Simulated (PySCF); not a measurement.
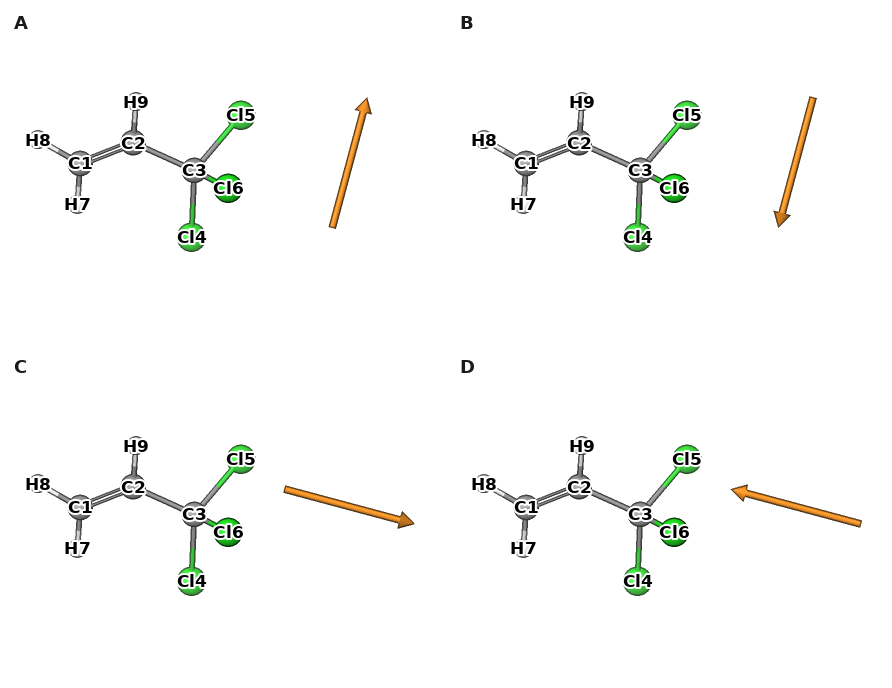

The same molecule four times, each with an arrow. The geometry was computed by an optimisation with PBE0-D3(BJ)/def2-SVP. No frequency run is at hand to confirm it as a minimum. Properties computed with CAM-B3LYP/def2-SVPD in acetone (IEF-PCM) (PySCF 2.14.0).

### Which arrow points along the dipole moment, from the negative to the positive end?

D. The dipole moment is 2.55 D; it points from the side of Cl5, Cl6 to the side of H8 (the outermost atoms at the two ends).

Cost: the TDDFT CAM-B3LYP/def2-SVPD run behind this (9 atoms in its input) needed 44 s of wall time on one thread (processor not recorded).
